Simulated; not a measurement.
# NiRuC4N4: from a guess to a relaxed structure, part 3 of 3

Where does this trial cell of NiRuC4N4 go when cell and atoms are let free?

DFT PBE, scalar-relativistic, plane waves, PAW. The steps go on from the part before.

## 4. Full relaxation

The end of the coarse run is made exact in the group found at a tolerance of 0.06 Å and reduced to its primitive cell.

input.yaml

```yaml
crystal:
  lattice:
    - [7.0739605905, 0.0, 0.0]
    - [0.0, 7.0739605905, 0.0]
    - [0.0, 0.0, 4.2843964362]
  atoms:
    - { symbol: Ni, position: [0.5, 0.5, 0.0], spin: 0.2 }
    - { symbol: Ru, position: [0.0, 0.0, 0.0], spin: 1.14 }
    - { symbol: C, position: [0.201295401, 0.798704599, 0.0] }
    - { symbol: C, position: [0.798704599, 0.201295401, 0.0] }
    - { symbol: C, position: [0.201295401, 0.201295401, 0.0] }
    - { symbol: C, position: [0.798704599, 0.798704599, 0.0] }
    - { symbol: "N", position: [0.3184043048, 0.6815956952, 0.0] }
    - { symbol: "N", position: [0.6815956952, 0.3184043048, 0.0] }
    - { symbol: "N", position: [0.3184043048, 0.3184043048, 0.0] }
    - { symbol: "N", position: [0.6815956952, 0.6815956952, 0.0] }
basis:
  ecutwfc: 420
kpoints:
  mp_grid: { grid: [6, 6, 10] }
hamiltonian:
  xc: pbe
scf:
  occupations: { method: gaussian, width: 0.1 }
output:
  forces: true
  stress: true
  eigenvalues: true
  populations: true
  write_density: true
  write_potential: true
  elf: true
  volumetric_format: npy
magnetization:
  spin_polarized: true
relax:
  adjacent_minimum: "off"
  f_tol: 0.01
  max_steps: 80
  cell: { stress_tol: 0.05 }
```

Launch:

```bash
$ dft run input.yaml --threads 1 --pin off --max-ram 2560MiB --backend cpu --events-out ev --progress --plain --runs-dir out
```

What it wrote:

```text
Warning: RAYON_NUM_THREADS=1 ignored (pool sized by the plan → 1); use --threads N
Engine: dft, aarch64-unknown-linux-gnu
Pseudopotentials: kind: paw
Pseudopotential: Ni, paw, valence charge 18, recommended cutoff 420 eV (normal), Ni.paw
Pseudopotential: Ru, paw, valence charge 16, recommended cutoff 420 eV (normal), Ru.paw
Pseudopotential: C, paw, valence charge 4, recommended cutoff 420 eV (normal), C.paw
Pseudopotential: N, paw, valence charge 5, recommended cutoff 420 eV (normal), N.paw
Functional definition: PBE
  parameter kappa = 0.804
  parameter beta = 0.06672455060314922
  exchange = pbe_x(kappa = kappa, mu = beta*pi^2/3)
  correlation = pbe_c(beta = beta)
Crystal: 10 atoms, lattice volume = 214.395 Å³
Basis set: ecut = 420 eV, 4179 PW (Γ), exchange–correlation on 96×96×60 points (8 copies of the dense FFT grid, shifted against one another)
Bands: 46, of which v1, the nominal top of the filled ones, is band 35 counted from 1 (34 counted from 0)
Symmetry: 16 space group operations
Space group: P4/mmm (ITA 123), of the structure as read, at distance tolerance 6.0e-5 Å
Magnetic group: BNS 123.339 (UNI 999), of the structure as read, at distance tolerance 6.0e-5 Å
k-points: 60 of 360
Non-local potential: Ni, projectors of the file, l = 0: 3, l = 1: 2, l = 2: 3, l = 3: 1
Non-local potential: Ru, projectors of the file, l = 0: 3, l = 1: 2, l = 2: 2, l = 3: 1
Non-local potential: C, projectors of the file, l = 0: 2, l = 1: 2, l = 2: 1
Non-local potential: N, projectors of the file, l = 0: 2, l = 1: 2, l = 2: 1
PAW form: soft (Blöchl's): semilocal exchange-correlation on the pseudo side does not see the compensation charge
PAW one-centre angular grid: Ni, 590 points (default); XC on 64 Gauss nodes
PAW one-centre angular grid: Ru, 590 points (default); XC on 64 Gauss nodes
PAW one-centre angular grid: C, 110 points (default); XC on 64 Gauss nodes
PAW one-centre angular grid: N, 110 points (default); XC on 64 Gauss nodes
Initial density: superposition of atomic densities (chi_scale 0.1, normalization cell, long waves kept (reshape's long-wave potential 0.07 eV rms))
Starting moments: Σ|m| = 1.34 μB on 2 of 10 sites
Initial wavefunctions: pseudopotential atomic-orbital guess
Functional: x = pbe(κ = 0.804, μ = 0.2195149727645171), c = pbe(β = 0.06672455060314922)
SCF iter   1: F=—  HF=-14255.694187 eV  |F-HF|=—  |Δ(HF+E_count)|=         —  Δρ=6.06e-2 (↑5.52e-2 ↓6.06e-2)  dr2=2.06e1  dr2_m=1.22e-1  M=1.280 μB ∫|m|=1.405 μB  β_m=0.30  ethr=3.10e-3  ⟨swp⟩=5.9  Hψ=23002  notcnv=0  defer=32
Mixer restart at iter 1: flushing history
preconditioner: auto → none  [metal: Δε(μ)=0.004 eV  Ē_g=10.596 eV  σ=0.100 eV  W_gap=0.02  n_scr=38 (ndim 8)  ℏωp=18.6 eV  f_vac=0.289  D(μ)=7.13/eV (n_scr^D=46)  sad-step TF]
SCF iter   2: F=—  HF=-14254.724187 eV  |F-HF|=—  |Δ(HF+E_count)|=   9.70e-1  Δρ=3.48e-2 (↑3.40e-2 ↓3.48e-2)  dr2=6.95e0  dr2_m=1.10e-1  M=1.556 μB ∫|m|=1.642 μB  β_m=0.44  ethr=3.10e-3  ⟨swp⟩=3.0  Hψ=12255  notcnv=0  defer=438
SCF iter   3: F=—  HF=-14253.320750 eV  |F-HF|=—  |Δ(HF+E_count)|=    1.40e0  Δρ=2.78e-2 (↑2.20e-2 ↓2.78e-2)  dr2=5.57e0  dr2_m=6.65e-2  M=1.796 μB ∫|m|=1.877 μB  β_m=0.40  ethr=3.10e-3  ⟨swp⟩=3.2  Hψ=11145  notcnv=0  defer=526
SCF iter   4: F=—  HF=-14253.132499 eV  |F-HF|=—  |Δ(HF+E_count)|=   1.88e-1  Δρ=1.27e-2 (↑9.38e-3 ↓1.27e-2)  dr2=4.68e-1  dr2_m=4.24e-2  M=2.000 μB ∫|m|=2.090 μB  β_m=0.43  ethr=3.10e-3  ⟨swp⟩=3.5  Hψ=11240  notcnv=0  defer=512
SCF iter   5: F=—  HF=-14253.085811 eV  |F-HF|=—  |Δ(HF+E_count)|=   4.67e-2  Δρ=4.78e-3 (↑4.50e-3 ↓4.78e-3)  dr2=7.62e-2  dr2_m=1.51e-2  M=2.000 μB ∫|m|=2.124 μB  β_m=0.46  ethr=6.69e-4  ⟨swp⟩=2.4  Hψ=8839  notcnv=0  defer=472
SCF iter   6: F=—  HF=-14253.106643 eV  |F-HF|=—  |Δ(HF+E_count)|=         —  Δρ=2.95e-3 (↑2.24e-3 ↓2.95e-3)  dr2=3.55e-2  dr2_m=6.51e-3  M=2.000 μB ∫|m|=2.178 μB  β_m=0.46  ethr=1.09e-4  ⟨swp⟩=2.0  Hψ=9423  notcnv=0  defer=468
Mixer restart at iter 6: flushing history
SCF iter   7: F=—  HF=-14253.116485 eV  |F-HF|=—  |Δ(HF+E_count)|=   9.84e-3  Δρ=3.46e-3 (↑2.55e-3 ↓3.46e-3)  dr2=1.10e-1  dr2_m=4.75e-3  M=2.000 μB ∫|m|=2.193 μB  β_m=0.27  ethr=5.08e-5  ⟨swp⟩=2.0  Hψ=9524  notcnv=0  defer=472  recentre
SCF iter   8: F=—  HF=-14253.104773 eV  |F-HF|=—  |Δ(HF+E_count)|=   1.17e-2  Δρ=2.02e-3 (↑1.58e-3 ↓2.02e-3)  dr2=1.52e-2  dr2_m=3.07e-3  M=2.000 μB ∫|m|=2.188 μB  β_m=0.30  ethr=5.08e-5  ⟨swp⟩=2.0  Hψ=10321  notcnv=0  defer=469
SCF iter   9: F=—  HF=-14253.104405 eV  |F-HF|=—  |Δ(HF+E_count)|=   3.68e-4  Δρ=8.58e-4 (↑6.52e-4 ↓8.58e-4)  dr2=1.08e-3  dr2_m=8.10e-4  M=2.000 μB ∫|m|=2.198 μB  β_m=0.31  ethr=2.17e-5  ⟨swp⟩=2.0  Hψ=6461  notcnv=0  defer=468
SCF iter  10: F=—  HF=-14253.104593 eV  |F-HF|=—  |Δ(HF+E_count)|=   1.88e-4  Δρ=2.25e-4 (↑1.46e-4 ↓2.25e-4)  dr2=1.14e-4  dr2_m=3.55e-5  M=2.000 μB ∫|m|=2.208 μB  β_m=0.28  ethr=1.54e-6  ⟨swp⟩=2.0  Hψ=9180  notcnv=0  defer=468
SCF iter  11: F=—  HF=-14253.104593 eV  |F-HF|=—  |Δ(HF+E_count)|=   2.87e-7  Δρ=9.44e-5 (↑7.26e-5 ↓9.44e-5)  dr2=9.29e-6  dr2_m=1.04e-5  M=2.000 μB ∫|m|=2.210 μB  β_m=0.60  ethr=1.63e-7  ⟨swp⟩=2.1  Hψ=7682  notcnv=0  defer=468
SCF iter  12: F=—  HF=-14253.104498 eV  |F-HF|=—  |Δ(HF+E_count)|=   9.53e-5  Δρ=3.78e-5 (↑3.78e-5 ↓2.82e-5)  dr2=3.28e-6  dr2_m=1.35e-6  M=2.000 μB ∫|m|=2.213 μB  β_m=0.65  ethr=1.33e-8  ⟨swp⟩=2.0  Hψ=9546  notcnv=0  defer=468
SCF iter  13: F=—  HF=-14253.104498 eV  |F-HF|=—  |Δ(HF+E_count)|=   4.61e-7  Δρ=1.36e-5 (↑1.36e-5 ↓1.34e-5)  dr2=1.96e-7  dr2_m=3.10e-7  M=2.000 μB ∫|m|=2.214 μB  β_m=0.75  ethr=4.69e-9  ⟨swp⟩=2.0  Hψ=8492  notcnv=0  defer=468
SCF iter  14: F=—  HF=-14253.104498 eV  |F-HF|=—  |Δ(HF+E_count)|=   3.81e-7  Δρ=8.47e-6 (↑5.77e-6 ↓8.47e-6)  dr2=1.92e-7  dr2_m=3.45e-8  M=2.000 μB ∫|m|=2.215 μB  β_m=0.79  ethr=2.79e-10  ⟨swp⟩=2.0  Hψ=9241  notcnv=0  defer=468
SCF iter  15: F=—  HF=-14253.104498 eV  |F-HF|=—  |Δ(HF+E_count)|=  8.55e-10  Δρ=2.73e-6 (↑1.89e-6 ↓2.73e-6)  dr2=2.10e-8  dr2_m=4.58e-9  M=2.000 μB ∫|m|=2.215 μB  β_m=0.81  ethr=2.74e-10  ⟨swp⟩=2.1  Hψ=9297  notcnv=0  defer=468
SCF iter  16: F=-14253.104498 eV  HF=-14253.104498 eV  |F-HF|=1.38e-8  |Δ(HF+E_count)|=   1.39e-9  Δρ=1.65e-6 (↑1.20e-6 ↓1.65e-6)  dr2=1.53e-8  dr2_m=9.31e-10  M=2.000 μB ∫|m|=2.215 μB  ethr=3.00e-11  ⟨swp⟩=13.1  Hψ=39865  notcnv=0
SCF 1 converged in 16 iterations: F = -14253.104498 eV  dr2 = 1.53e-8
relax step   1: F+E_penalty+E_count = -14253.10449836 eV  Δ(F+E_penalty+E_count) = +0.000e0 eV  max|allowed force component| = 2.195e-2 eV/Å  Δτ_max = 0.0000 Å  P = -0.025 GPa  Ω = 214.395 Å³  (16 SCF iters, dr2 threshold 1.00e-7 eV, accepted)
[... 17 lines left out ...]
relax step   2: F+E_penalty+E_count = -14253.10436178 eV  Δ(F+E_penalty+E_count) = +1.366e-4 eV  max|allowed force component| = 8.406e-3 eV/Å  Δτ_max = 0.0008 Å  P = -0.021 GPa  Ω = 214.528 Å³  energy of the carried Pulay correction = -2.395e-4 eV  (10 SCF iters, dr2 threshold 3.01e-8 eV, accepted)
[... 13 lines left out ...]
relax step   3: F+E_penalty+E_count = -14253.10459426 eV  Δ(F+E_penalty+E_count) = -2.325e-4 eV  max|allowed force component| = 8.381e-3 eV/Å  Δτ_max = 0.0000 Å  P = -0.020 GPa  Ω = 214.528 Å³  stress off target by 4.12e-2 GPa  SCF on the basis re-selected at this cell (its energy is not comparable with the rows above)  (8 SCF iters)
basis re-selected at this cell: Δ(F+E_penalty+E_count) = -2.325e-4 eV, ΔP = +0.002 GPa vs the last step (what re-selecting the basis moved, of the pressure what is left beyond the Pulay correction that the steps carried, after the strain that the cell walked since its last selection, with what the two solves' SCF thresholds leave and, on support functions, any second-order correction that the steps lacked; it is no measure of the basis error at this ecutwfc). This SCF's stress stands 4.12e-2 GPa from its target on what of the cell is left free (relax.cell.stress_tol is 5.00e-2 GPa) and its largest allowed force component is 8.38e-3 eV/Å (relax.f_tol is 1.00e-2 eV/Å): within both
WARN: The input density's exchange-correlation potential varies sharply where the density is thin. Do not read a vacuum level from v_tot or v_xc, or from such a field of the output density. On a cell that repeats whose density bears no net charge and no dipole along the vacuum's axis use v_es (v_loc + v_h of the components); under efield.dipole_correction with no amplitude use v_es + v_field, which holds any external_charges[].barrier, or the levels of the report's work_function block, which leave it out; under a non-zero efield.amplitude the vacuum is tilted and has no level; on a cell that repeats and bears such a dipole with no correction it is tilted too, and efield.dipole_correction with no amplitude gives each side of its ramp a level where efield: is served; in a cell that repeats whose density bears a net charge (total_charge, or a fill off its count) it is curved and has none; of a slab under crystal.periodic whose density bears no net charge use v_es, which has a level on each side, short of where the two are joined; of another it falls or rises all the way out and has none; of a slab beside external_charges read slab_vacuum_level instead, which it has where they leave it neutral. The grid or the basis barely resolves most such structure, and the values can differ between equally converged runs; as a rule a tighter scf.convergence.dr2_threshold does not remove it. Where the density itself ripples (under the LDA too) a higher basis.ecutwfc lessens it. The files hold the spikes' plane waves up to the density's cutoff. Files: v_tot and the like, and their columns of v_z.tsv (output.write_potential); v_xc and the like, and their columns of v_comp_z.tsv (output.write_potential_components); where files of the output density stand in their place, no point of their own thin density is over the threshold below, and this is of outcome.potential() and, of a run that writes arrays (npy), the arrays of these names. Measured: with its Gaussian average of σ = 0.25 Å subtracted twice, the exchange-correlation potential is over 0.1 eV at 522 of the grid points where the equally averaged density (valence and model cores) is under 1e-3 e/Å³, and 1.64 eV at the most among them, at an averaged density of 5.4e-4 e/Å³. See output.write_potential in the manual, Limitations
SCF converged after 8 iterations
Magnetization: 2.0000 μB (36.0000 up, 34.0000 down)
Absolute magnetization: 2.2157 μB (∫|ρ↑−ρ↓|, with the PAW one-centre terms)
Spin contamination: 0.0101 ħ² per cell (⟨S²⟩ above its minimum at these occupations)
Per-site moments (μB) at R_I (Å): [(0.18706716543069066, 0.7491257887063271), (1.0357565427944577, 0.8310429403032744), (-0.007948212011468355, 0.48322059508262066), (-0.007948212011468387, 0.48322059508262066), (-0.007948212011468366, 0.48322059508262066), (-0.007948212011468347, 0.48322059508262066), (0.016324698296860396, 0.48322059508262066), (0.01632469829686039, 0.48322059508262066), (0.01632469829686036, 0.48322059508262066), (0.01632469829686034, 0.48322059508262066)]
Free energy (F): -14253.104594 eV
Harris-Foulkes:  -14253.104594 eV  (|F-HF|=6.00e-11)
Internal energy: -14253.084010 eV  (E = F + TS)
E sigma→0 (E₀):  -14253.094302 eV
Entropy (-TS):   -0.020585 eV (-2.058 meV/atom)
Fermi energy:    0.588277 eV
--- Per-component energies (eV) ---
  E_band       = -1252.762081
  E_kinetic    = 1647.209732
  E_local      = -12431.582367  (includes V_loc(G=0)·N_el)
  E_nonlocal   = 1274.343465
  E_hartree    = 4982.977174
  E_xc         = -691.767027
  E_vxc        = -869.390146  (∫ρ·V_xc dr)
  E_paw        = -5991.336788  (= ΣΔE_a)
  E_vpaw       = -839.297222  (= ΣTr[D̂ρ^β])
  E_aug_tail   = 0.000815  (compensation charges beyond the density's cutoff)
  E_ewald      = -3042.929013
  E_smearing   = -0.020585  (= −TS)
  E_closure    = -0.000000  (closes the sum)
  Σ components = -14253.104594   (vs F -14253.104594, Δ=0.00e0)
--- Forces (eV/Å), atoms counted from 1 ---
  atom   1  Ni     0.00000000    -0.00000000     0.00000000
  atom   2  Ru     0.00000000     0.00000000     0.00000000
  atom   3  C      0.00407332    -0.00407332     0.00000000
  atom   4  C     -0.00407332     0.00407332    -0.00000000
  atom   5  C      0.00407332     0.00407332     0.00000000
  atom   6  C     -0.00407332    -0.00407332    -0.00000000
  atom   7  N      0.00838137    -0.00838137    -0.00000000
  atom   8  N     -0.00838137     0.00838137     0.00000000
  atom   9  N      0.00838137     0.00838137    -0.00000000
  atom  10  N     -0.00838137    -0.00838137     0.00000000
  max |Σ_I F_I| component: 1.91e-17 eV/Å
--- Stress (GPa, compression-positive) ---
       -0.041219       0.000000      -0.000000
        0.000000      -0.041219      -0.000000
       -0.000000      -0.000000       0.023508
  P = ⅓ Tr σ = -0.0196 GPa (-0.196 kbar)
--- Band table (eV; the first three rows and the last of 120) ---
  k-point 0 ↑: bands = ["-103.1576", "-71.9864", "-63.9974", "-63.9974", "-62.5699", "-42.2960", "-41.9015", "-41.9015", "-16.8952", "-16.6075", "-16.6075", "-16.4856", "-8.3950", "-7.0411", "-6.2226", "-6.2226", "-5.6523", "-5.2319", "-4.5246", "-3.3040", "-3.3040", "-3.0678", "-2.7027", "-2.7027", "-2.3463", "-2.3106", "-2.3106", "-1.9980", "-1.6148", "-1.2142", "-1.2142", "-1.0683", "-0.4764", "0.0596", "0.0742", "0.0742", "1.9453", "3.8450", "5.7196", "5.7196", "5.8561", "5.9895", "6.3722", "6.4049", "6.8087", "6.8087"]
[... 3 lines left out ...]
--- Relaxed structure (2 steps of the walk, 2 accepted, 1 SCFs on fresh bases) ---
  F+E_penalty+E_count = -14253.10459426 eV   max|allowed force component| = 8.381e-3 eV/Å   (the final SCF, on the basis selected at the relaxed cell)
  cell:  # Å, volume = 214.5285 Å³
    - [7.074116767483817, 4.268081985984613e-35, -2.845387990656409e-35]
    - [4.268081985984613e-35, 7.074116767483817, -5.335102482480766e-36]
    - [-1.2924976762465536e-35, -3.231244190616384e-36, 4.286872233519813]
  atoms:
    - { symbol: Ni, position: [0.5, 0.5, 5.6302284048585206e-37] }
    - { symbol: Ru, position: [1.5326664018195673e-21, 2.298999602729345e-21, -6.34538939316587e-36] }
    - { symbol: C, position: [0.2013781235077601, 0.7986218764922398, -1.3357686923941834e-35] }
    - { symbol: C, position: [0.7986218764922398, 0.2013781235077601, -1.3445484166298981e-35] }
    - { symbol: C, position: [0.2013781235077601, 0.2013781235077601, 1.5088619599772558e-35] }
    - { symbol: C, position: [0.7986218764922398, 0.7986218764922398, 1.403505269148684e-35] }
    - { symbol: N, position: [0.31847202077681064, 0.6815279792231893, -1.1470046213263258e-35] }
    - { symbol: N, position: [0.6815279792231893, 0.31847202077681064, -1.1909032425048973e-35] }
    - { symbol: N, position: [0.31847202077681064, 0.31847202077681064, 1.3683863722058265e-35] }
    - { symbol: N, position: [0.6815279792231893, 0.6815279792231893, 1.3157080267915406e-35] }
--- Löwdin populations: 10 sites ---
  site symbol       q [e]    m [muB]
     0     Ni     17.1139     0.1861
     1     Ru     15.3331     1.7281
     2      C      4.0408    -0.0244
     3      C      4.0408    -0.0244
     4      C      4.0408    -0.0244
     5      C      4.0408    -0.0244
     6      N      5.2238     0.0452
     7      N      5.2238     0.0452
     8      N      5.2238     0.0452
     9      N      5.2238     0.0452
  spilling = 0.007063 (of n_electrons = 70.000000)
```

It took 5.2 min on 1 thread of Arm Neoverse V2, shared host; peak memory 1.1 GiB.

Step by step:

```csv
step,energy from step 1 (eV/cell),largest force component (eV/Å),pressure (GPa),volume (Å³)
1,0.0000,0.0220,-0.03,214.40
2,0.0001,0.0084,-0.02,214.53
3,-0.0001,0.0084,-0.02,214.53
```

Step 1 is the start. Step 3 repeats the geometry before it on a plane-wave basis chosen anew for that cell, so its energy need not be comparable with the rows above.

|  | before | after | change |
| --- | --- | --- | --- |
| a (Å) | 7.074 | 7.074 | 0.0 % |
| b (Å) | 7.074 | 7.074 | 0.0 % |
| c (Å) | 4.284 | 4.287 | +0.1 % |
| volume (Å³/atom) | 21.44 | 21.45 | +0.1 % |
| shortest distance (Å) | 1.172 | 1.171 | 0.0 % |
| space group (0.01 Å) | P4/mmm | P4/mmm | same |

The run keeps the 16 symmetry operations of the start, so it could not have lowered the symmetry.

Per atom:

```
atom  moment in the atom's sphere (μB)  Löwdin electrons
 Ni1                              0.19             17.11
 Ru2                              1.04             15.33
  C3                             -0.01              4.04
  C4                             -0.01              4.04
  C5                             -0.01              4.04
  C6                             -0.01              4.04
  N7                              0.02              5.22
  N8                              0.02              5.22
  N9                              0.02              5.22
 N10                              0.02              5.22
```

The Löwdin counts miss 0.49 of the 70 electrons, which the atomic orbitals do not span, so they are no charges.

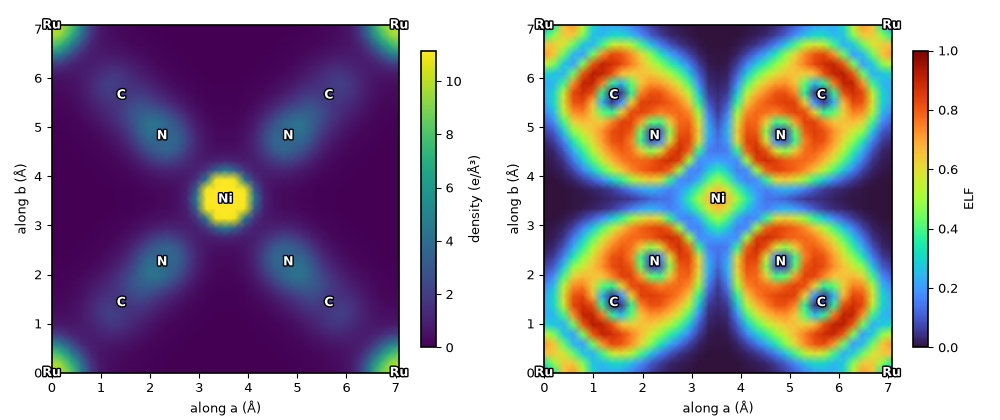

Density (left) and ELF (right) in a lattice plane of the grid's cell (edges 7.07 and 7.07 Å, at 0.000 of the third edge), which holds Ni and Ru and C and N. Only atoms in the plane are labelled; the density scale stops at 11.15 e/Å³. Both are smooth fields of the valence electrons: close to the nuclei they are not physical.

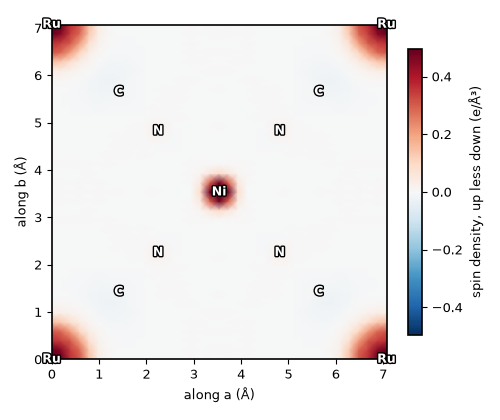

Spin density in a lattice plane of the grid's cell (edges 7.07 and 7.07 Å, at 0.000 of the third edge), which holds Ni and Ru and C and N.

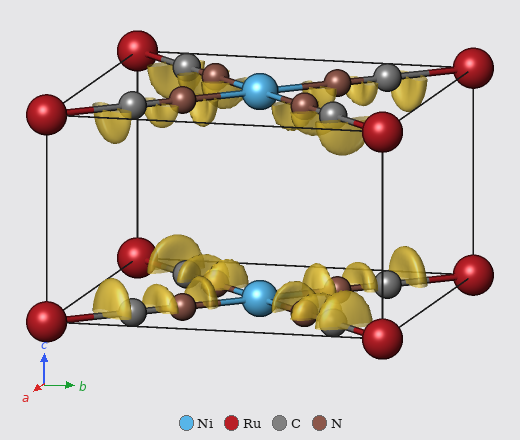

Surface of ELF = 0.83, drawn in one cell.

Outside the cores ELF peaks at 0.92 in the shell around C, 0.6 Å from C; 0.89 on the N–Ni line, 0.6 Å from N; 0.85 between the atoms, 0.7 Å from N.

## 5. A further run, with the input changed

input.yaml

```yaml
crystal:
  lattice:
    - [7.0741167675, 0.0, 0.0]
    - [0.0, 7.0741167675, 0.0]
    - [0.0, 0.0, 4.2868722335]
  atoms:
    - { symbol: Ni, position: [0.5, 0.5, 0.0], spin: 0.2 }
    - { symbol: Ru, position: [0.0, 0.0, 0.0], spin: 1.14 }
    - { symbol: C, position: [0.2013781235, 0.7986218765, 0.0] }
    - { symbol: C, position: [0.7986218765, 0.2013781235, 0.0] }
    - { symbol: C, position: [0.2013781235, 0.2013781235, 0.0] }
    - { symbol: C, position: [0.7986218765, 0.7986218765, 0.0] }
    - { symbol: "N", position: [0.3184720208, 0.6815279792, 0.0] }
    - { symbol: "N", position: [0.6815279792, 0.3184720208, 0.0] }
    - { symbol: "N", position: [0.3184720208, 0.3184720208, 0.0] }
    - { symbol: "N", position: [0.6815279792, 0.6815279792, 0.0] }
basis:
  ecutwfc: 420
kpoints:
  mp_grid: { grid: [6, 6, 10] }
hamiltonian:
  xc: pbe
scf:
  occupations: { method: fermi_dirac, width: 0.3 }
  n_extra_bands: 0
  max_iter: 60
output:
  forces: true
  eigenvalues: true
  stress: true
magnetization:
  spin_polarized: true
```

Launch:

```bash
$ dft run input.yaml --threads 1 --pin off --max-ram 2560MiB --backend cpu --events-out ev --progress --plain --runs-dir out
```

What it wrote:

```text
Error: inconsistent input (scf.n_extra_bands): n_bands = 35 cannot host the net starting moment |Σ_I m_I| = 1.3400 μB: with N_el = 70 the majority spin channel must hold (N_el + |M|)/2 = 35.6700 electrons at no more than one per band — at least 36 bands (35 bands cap the reachable moment at 2·n_bands − N_el = 0.0000 μB); raise scf.n_extra_bands until at least 36 bands are solved (omitted, it auto-derives to 51)
```

It took 0.08 s on 1 thread of Arm Neoverse V2, shared host; peak memory 0.075 GiB.

## 6. Diagnosis

The run ended at the input check. It says: «inconsistent input (scf.n_extra_bands): n_bands = 35 cannot host the net starting moment |Σ_I m_I| = 1.3400 μB: with N_el = 70 the majority spin channel must hold (N_el + |M|)/2 = 35.6700 electrons at no more than one per band ...»

The suspect setting: scf.n_extra_bands is 0. The band count leaves no room above the highest filled state.

What to do: delete scf.n_extra_bands (the default then holds).

## 7. Results

The summary covers parts 1 to 3. Changes of volume or cell count from the first structure of part 1.

| quantity | value |
| --- | --- |
| symmetry at the end (tolerance 0.05 Å) | space group P4/mmm (No. 123) |
| conventional cell | a = 7.074 Å, b = 7.074 Å, c = 4.287 Å, α = 90.00°, β = 90.00°, γ = 90.00° |
| volume | 21.45 Å³/atom |
| energy over the elements (uncorrected; H, N, O, F and Cl as molecules) | +0.51 eV/atom |
| gap on the mesh | none (metal) |
| total moment | 2.00 μB/cell |

The space group P4/mmm (No. 123) is kept, and the volume per atom shrinks by 2.3 % from the first guess. With a positive formation energy it can't be a ground state. No finished test with a distortion of lower symmetry is shown, so the end may be a saddle point. Layers here are held mostly by dispersion, which this level lacks, so their spacing and the stiffness across them are unreliable there. Other magnetic orders were not searched.
